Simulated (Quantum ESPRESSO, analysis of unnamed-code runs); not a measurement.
**Vibrations at V_B-H1 in BN (F-43m) from displaced atoms (Quantum ESPRESSO)**

Aim: the highest vibrational modes at V_B-H1 in BN (F-43m), charge −2, from forces under small displacements. Model: a cell of 64 host atoms with 1 B taken out and 1 H put in.

Main program and level: Quantum ESPRESSO 7.5; Quantum ESPRESSO plane-wave DFT, PBE, JTH 2.0 PBE potentials; relaxation and finite-displacement force constants of a defect supercell.

## (1) The structure

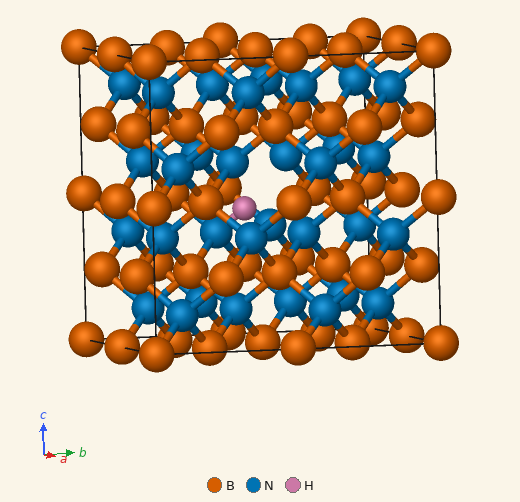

The cell as given, slightly off an axis (boron orange, nitrogen blue, hydrogen pink). Bonds to atoms that aren't drawn are left out. Some periodic images of atoms are drawn too.

The cell holds 64 atoms: 31 B, 32 N and 1 H. Its edges and angles: a = 7.204 Å, b = 7.204 Å, c = 7.204 Å, α = 90.0°, β = 90.0°, γ = 90.0°. It derives from BN. Nearest the centre at fractional (0.500, 0.500, 0.500): H64 at 0.56 Å, N53 at 1.54 Å, N31 at 1.57 Å, N46 at 1.57 Å, N8 at 1.58 Å, B59 at 2.52 Å, B50 at 2.54 Å, B42 at 2.54 Å. The cell carries charge −2.

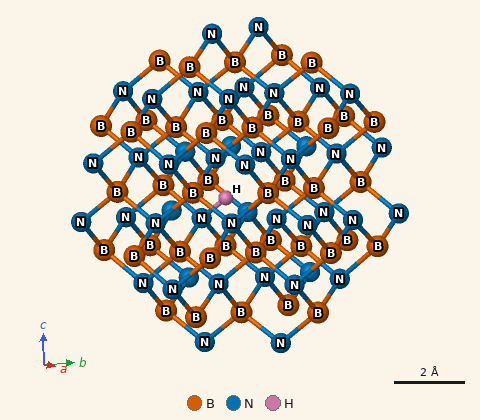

The atoms within 5 Å of the centre.

The host's cell was relaxed beforehand at this level; the supercell's shortest repeat is 7.2 Å, and it is sampled at the zone centre.

## (2) Relaxation

Harmonic modes want a structure without forces; the start is slightly displaced and has no symmetry.

Input file pw.in:

```
&CONTROL
  calculation = 'relax'
  prefix = 'pwscf'
  outdir = './tmp'
  pseudo_dir = './pseudo'
  tprnfor = .true.
  disk_io = 'low'
  nstep = 90
  forc_conv_thr = 0.00047
  etot_conv_thr = 0.0001
/
&SYSTEM
  ibrav = 0
  nat = 64
  ntyp = 3
  ecutwfc = 40
  ecutrho = 240
  nbnd = 136
  occupations = 'smearing'
  smearing = 'fd'
  degauss = 0.00073499
  tot_charge = -2
  nosym = .true.
/
&ELECTRONS
  conv_thr = 6d-08
  electron_maxstep = 100
  mixing_beta = 0.5
/
&IONS
  ion_dynamics = 'bfgs'
/
ATOMIC_SPECIES
B     10.8100 B.GGA_PBE-JTH.UPF
N     14.0070 N.GGA_PBE-JTH.UPF
H      1.0080 H.GGA_PBE-JTH.UPF
CELL_PARAMETERS angstrom
   7.2042900711    0.0000000000    0.0000000000
   0.0000000000    0.0000000000   -7.2042900711
   0.0000000000    7.2042900711    0.0000000000
ATOMIC_POSITIONS crystal
B      0.0000025613    0.0005707804    0.0006220159
B     -0.0018542948    0.2520647001    0.2490533333
B      0.2501252246    0.0010248196    0.2527904524
B      0.2487081137    0.2492569282    0.0010198966
N      0.1252194822    0.1250609050    0.3730626792
N      0.1264476857    0.3759527985    0.1222012207
N      0.3710414780    0.1288346631    0.1223150628
N      0.3745105185    0.3744352024    0.3723610589
B      0.0003263703    0.0052401271    0.4996107924
B     -0.0011216086    0.2497640802    0.7498990165
B      0.2468141154    0.0020373675    0.7490052734
B      0.2483159259    0.2516813621    0.5022088893
N      0.1249322868    0.1262151102    0.8768413817
N      0.1247674262    0.3748672004    0.6252299966
N      0.3724493202    0.1221708036    0.6251585310
N      0.3717787013    0.3747514939    0.8767893144
B     -0.0013356008    0.4984129046    0.0041650528
B     -0.0024970307    0.7487992788    0.2501551497
B      0.2496069381    0.5001384952    0.2514218825
B      0.2513892713    0.7514067915    0.0029951374
N      0.1254229534    0.6247350154    0.3740353507
N      0.1225281509    0.8754084982    0.1237938404
N      0.3768713097    0.6277557076    0.1273844584
N      0.3733454809    0.8791484028    0.3763469129
B     -0.0009643626    0.4973827783    0.4997974396
B      0.0014354029    0.7507674092    0.7493187113
B      0.2494790700    0.5008911876    0.7531721295
B      0.2493677093    0.7502514553    0.5007341231
N      0.1245892359    0.6250239888    0.8726804089
N      0.1240764228    0.8736402092    0.6274279862
N      0.3749497308    0.6257076399    0.6263916313
N      0.3771906246    0.8737853438    0.8749887576
B      0.4973122406    0.0035149975    0.0007218200
B      0.4957622564    0.2518737327    0.2493660509
B      0.7503415731    0.0017317248    0.2546737915
B      0.7487008916    0.2489735006    0.0004276701
N      0.6246327062    0.1235374070    0.3745712340
N      0.6260824959    0.3751648628    0.1228477911
N      0.8750734705    0.1244589909    0.1228044652
N      0.8732136551    0.3745986851    0.3770239330
B      0.5001859444    0.0002469567    0.4987694242
B      0.4958405070    0.2492445339    0.7476443047
B      0.7455681260    0.0036355348    0.7517627174
B      0.7515755997    0.2483780683    0.4982395968
N      0.6252726526    0.1223991565    0.8718001671
N      0.6280017680    0.3755703191    0.6248629881
N      0.8746671422    0.1227126405    0.6229696424
N      0.8738696487    0.3766517167    0.8748934168
B      0.4986964577    0.4973826651   -0.0026603423
B      0.4996791754    0.7499722570    0.2520111384
B      0.7485541875    0.5011664530    0.2493198110
B      0.7500165716    0.7506244648   -0.0007813404
N      0.6221296797    0.6215560988    0.3733200720
N      0.6236024302    0.8742976553    0.1228052790
N      0.8779300712    0.6254341618    0.1219725866
N      0.8736840080    0.8734698144    0.3713333942
B      0.4999511876    0.7515663822    0.7501487485
B      0.7509469028    0.5002975377    0.7488771329
B      0.7476924983    0.7472192988    0.4974679613
N      0.6239441610    0.6250703548    0.8756073056
N      0.6240814948    0.8736881096    0.6239423782
N      0.8743714837    0.6249537327    0.6246846803
N      0.8774495994    0.8742033908    0.8764168870
H      0.4562865921    0.4554829906    0.4545826130
K_POINTS gamma
```

The run is started by

```
$ OMP_NUM_THREADS=1 mpirun -n 4 pw.x -in pw.in > pw.out
```

What it wrote:

```text
[shortened: banners, details of potentials and solvers, and blank lines are left out]
     file B.GGA_PBE-JTH.UPF: wavefunction(s)  2S 0S 2P 0P renormalized
     file N.GGA_PBE-JTH.UPF: wavefunction(s)  0S 0P renormalized
     file H.GGA_PBE-JTH.UPF: wavefunction(s)  1S 0S 0P renormalized
     gamma-point specific algorithms are used
     bravais-lattice index     =            0
     lattice parameter (alat)  =      13.6141  a.u.
     unit-cell volume          =    2523.3075 (a.u.)^3
     number of atoms/cell      =           64
     number of atomic types    =            3
     number of electrons       =       256.00
     number of Kohn-Sham states=          136
     kinetic-energy cutoff     =      40.0000  Ry
     charge density cutoff     =     240.0000  Ry
     scf convergence threshold =      6.0E-08
     mixing beta               =       0.5000
     number of iterations used =            8  plain     mixing
     energy convergence thresh.=      1.0E-04
     force convergence thresh. =      4.7E-04
     Exchange-correlation= SLA PW PBX PBC
                           (   1   4   3   4   0   0   0)
     nstep                     =           90
     crystal axes: (cart. coord. in units of alat)
               a(1) = (   1.000000   0.000000   0.000000 )
               a(2) = (   0.000000   0.000000  -1.000000 )
               a(3) = (   0.000000   1.000000   0.000000 )
     PseudoPot. # 1 for B  read from file:
     B.GGA_PBE-JTH.UPF
     Pseudo is Projector augmented-wave + core cor, Zval =  3.0
     Shape of augmentation charge: SINC**2
     PseudoPot. # 2 for N  read from file:
     N.GGA_PBE-JTH.UPF
     Pseudo is Projector augmented-wave + core cor, Zval =  5.0
     Shape of augmentation charge: SINC**2
     PseudoPot. # 3 for H  read from file:
     H.GGA_PBE-JTH.UPF
     Pseudo is Projector augmented-wave + core cor, Zval =  1.0
     Shape of augmentation charge: SINC**2
     atomic species   valence    mass     pseudopotential
     B                 3.00    10.81000     B ( 1.00)
     N                 5.00    14.00700     N ( 1.00)
     H                 1.00     1.00800     H ( 1.00)
     No symmetry found
     site n.     atom                  positions (alat units)
         1        B      tau(   1) = (   0.0000026   0.0006220  -0.0005708  )
         2        B      tau(   2) = (  -0.0018543   0.2490533  -0.2520647  )
         3        B      tau(   3) = (   0.2501252   0.2527905  -0.0010248  )
         4        B      tau(   4) = (   0.2487081   0.0010199  -0.2492569  )
[...]
number of k points=     1  Fermi-Dirac smearing, width (Ry)=  0.0007
                       cart. coord. in units 2pi/alat
        k(    1) = (   0.0000000   0.0000000   0.0000000), wk =   2.0000000
     Dense  grid:    79310 G-vectors     FFT dimensions: (  72,  72,  72)
     Smooth grid:    43204 G-vectors     FFT dimensions: (  60,  60,  60)
     Check: negative core charge=   -0.000033
     starting charge     253.9910, renormalised to     256.0000
     Checking if some PAW data can be deallocated...
     Self-consistent Calculation
     iteration #  1     ecut=    40.00 Ry     beta= 0.50
     total energy              =   -1261.11238880 Ry
     estimated scf accuracy    <       6.84266766 Ry
     iteration #  2     ecut=    40.00 Ry     beta= 0.50
     total energy              =   -1262.33387157 Ry
     estimated scf accuracy    <       0.75208055 Ry
     iteration #  3     ecut=    40.00 Ry     beta= 0.50
     total energy              =   -1262.38425015 Ry
     estimated scf accuracy    <       0.15266213 Ry
[...]
[... 49 further cycles ...]
[...]
estimated scf accuracy    <       0.00000007 Ry
     iteration #  4     ecut=    40.00 Ry     beta= 0.50
     total energy              =   -1262.55807654 Ry
     estimated scf accuracy    <          9.0E-09 Ry
     iteration #  5     ecut=    40.00 Ry     beta= 0.50
     total energy              =   -1262.55807654 Ry
     estimated scf accuracy    <          1.4E-09 Ry
     iteration #  6     ecut=    40.00 Ry     beta= 0.50
     End of self-consistent calculation
          k = 0.0000 0.0000 0.0000 (  5414 PWs)   bands (ev):
    -9.2939  -7.4334  -7.3761  -7.3758  -7.2674  -7.2672  -7.0626  -5.8070
    -5.6793  -5.6789  -5.6311  -5.6310  -5.5839  -5.5807  -5.5590  -5.5588
    -5.4852  -5.4850  -5.2952  -5.0655  -4.7538  -4.7536  -4.3455  -3.6838
    -3.6834  -3.6033  -3.3131  -3.2977  -3.2972  -3.1521  -2.7192  -2.7182
[...]
the Fermi energy is    14.8131 ev
!    total energy              =   -1262.55807654 Ry
     total all-electron energy =     -1262.558077 Ry
     estimated scf accuracy    <          1.0E-10 Ry
     smearing contrib. (-TS)   =       0.00000000 Ry
     internal energy E=F+TS    =   -1262.55807654 Ry
     The total energy is F=E-TS. E is the sum of the following terms:
     one-electron contribution =     152.82448746 Ry
     hartree contribution      =     119.00991436 Ry
     xc contribution           =    -263.37688851 Ry
     ewald contribution        =    -833.06777895 Ry
     one-center paw contrib.   =    -437.94781091 Ry
     convergence has been achieved in   6 iterations
     Forces acting on atoms (cartesian axes, Ry/au):
     atom    1 type  1   force =     0.00007866    0.00017492   -0.00000217
     atom    2 type  1   force =    -0.00021665    0.00006537   -0.00005821
     atom    3 type  1   force =     0.00009681    0.00007923    0.00021722
     atom    4 type  1   force =     0.00015721   -0.00024713   -0.00002430
[...]
Total force =     0.001959     Total SCF correction =     0.000016
     Energy error            =      1.2E-05 Ry
     Gradient error          =      6.9E-04 Ry/Bohr
     number of scf cycles    =   9
     number of bfgs steps    =   8
     energy             old  =   -1262.5580649348 Ry
     energy             new  =   -1262.5580765432 Ry
     CASE: energy            _new < energy            _old
     new trust radius        =       0.0019457992 bohr
     new conv_thr            =       0.0000000006 Ry
ATOMIC_POSITIONS (crystal)
B               -0.0005563181        0.0003081598       -0.0000326549
B               -0.0013596219        0.2512125604        0.2509031213
B                0.2503716629       -0.0005373173        0.2508884484
B                0.2503595730        0.2512061766       -0.0008647581
[...]
Check: negative core charge=   -0.000034
     Self-consistent Calculation
     iteration #  1     ecut=    40.00 Ry     beta= 0.50
     total energy              =   -1262.55808072 Ry
     estimated scf accuracy    <       0.00000132 Ry
     iteration #  2     ecut=    40.00 Ry     beta= 0.50
     total energy              =   -1262.55808091 Ry
     estimated scf accuracy    <       0.00000017 Ry
     iteration #  3     ecut=    40.00 Ry     beta= 0.50
     total energy              =   -1262.55808095 Ry
     estimated scf accuracy    <       0.00000003 Ry
     iteration #  4     ecut=    40.00 Ry     beta= 0.50
     total energy              =   -1262.55808096 Ry
     estimated scf accuracy    <          3.3E-09 Ry
     iteration #  5     ecut=    40.00 Ry     beta= 0.50
     End of self-consistent calculation
          k = 0.0000 0.0000 0.0000 (  5414 PWs)   bands (ev):
    -9.2938  -7.4331  -7.3755  -7.3755  -7.2674  -7.2673  -7.0632  -5.8068
    -5.6790  -5.6786  -5.6307  -5.6307  -5.5839  -5.5802  -5.5592  -5.5591
    -5.4854  -5.4851  -5.2953  -5.0658  -4.7540  -4.7538  -4.3458  -3.6837
    -3.6833  -3.6032  -3.3127  -3.2975  -3.2972  -3.1523  -2.7193  -2.7186
[...]
the Fermi energy is    14.8131 ev
!    total energy              =   -1262.55808096 Ry
     total all-electron energy =     -1262.558081 Ry
     estimated scf accuracy    <          4.8E-10 Ry
     smearing contrib. (-TS)   =       0.00000000 Ry
     internal energy E=F+TS    =   -1262.55808096 Ry
     The total energy is F=E-TS. E is the sum of the following terms:
     one-electron contribution =     152.83535346 Ry
     hartree contribution      =     119.00472377 Ry
     xc contribution           =    -263.37681770 Ry
     ewald contribution        =    -833.07353503 Ry
     one-center paw contrib.   =    -437.94780545 Ry
     convergence has been achieved in   5 iterations
     Forces acting on atoms (cartesian axes, Ry/au):
     atom    1 type  1   force =     0.00006969    0.00011280    0.00000754
     atom    2 type  1   force =    -0.00023147    0.00005661   -0.00009189
     atom    3 type  1   force =     0.00006965    0.00011667    0.00021020
     atom    4 type  1   force =     0.00015861   -0.00016295   -0.00014303
[...]
Total force =     0.001298     Total SCF correction =     0.000028
     Energy error            =      4.4E-06 Ry
     Gradient error          =      4.2E-04 Ry/Bohr
     bfgs converged in  10 scf cycles and   9 bfgs steps
     (criteria: energy <  1.0E-04 Ry, force <  4.7E-04 Ry/Bohr)
     End of BFGS Geometry Optimization
     Final energy             =   -1262.5580809559 Ry
Begin final coordinates
ATOMIC_POSITIONS (crystal)
B               -0.0005563181        0.0003081598       -0.0000326549
B               -0.0013596219        0.2512125604        0.2509031213
B                0.2503716629       -0.0005373173        0.2508884484
B                0.2503595730        0.2512061766       -0.0008647581
[...]
End final coordinates
   JOB DONE.
```

The job ended after 1.8 min (4 MPI ranks of Arm Neoverse V1, shared host; peak memory 0.42 GiB; 7 min of CPU time).

(Part 1 of 2 ends here.)

[Logs are printed without paths, hosts, clocks, repeated set-up lines and the standing remarks that a program may print on its own settings, such as how far it seeks lower states.]

[Hosts, paths, dates, database ids (printed as entryN), source tags and the programs' standing remarks are cut or masked in the printed files.]
